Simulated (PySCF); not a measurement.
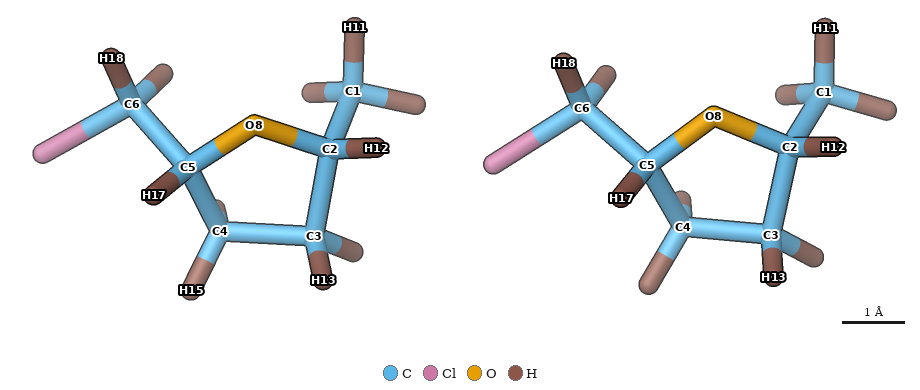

Two geometries of C6H11ClO, drawn at one scale. One is the start of a relaxation, the other its converged end. Style: stick. Shown face on.

Computed with PBE0-D3(BJ)/def2-SVP geometry optimisation, gas phase in PySCF 2.14.0, density-fitted response routines. 

> Which geometry has the lower energy?

The right one is the relaxed one. The start comes from GFN2-xTB. Its atoms were then displaced at random by about 0.01 Å. The energy falls by 3.07 kcal/mol in 8 geometry steps. The atom that moves furthest after the best rigid fit is the Cl atom (0.33 Å). Largest moves by element: Cl 0.33 Å, H 0.28 Å, O 0.25 Å, C 0.18 Å. Some distances before and after: C–C 1.574 → 1.523 Å, C–H 1.073 → 1.102 Å, C–C 1.537 → 1.515 Å, C–O 1.445 → 1.423 Å. Bond angles that change, for instance: C–C–O 109.3° → 106.3°, C–C–H 114.2° → 111.4°, O–C–H 106.5° → 109.3°.

The PBE0-D3(BJ)/def2-SVP geometry optimisation behind this (19 atoms in its input) needed 1.8 min (wall time) on one thread of AMD EPYC 7B13, with a peak memory of 0.82 GiB. The host was shared with other jobs, which can slow a run.
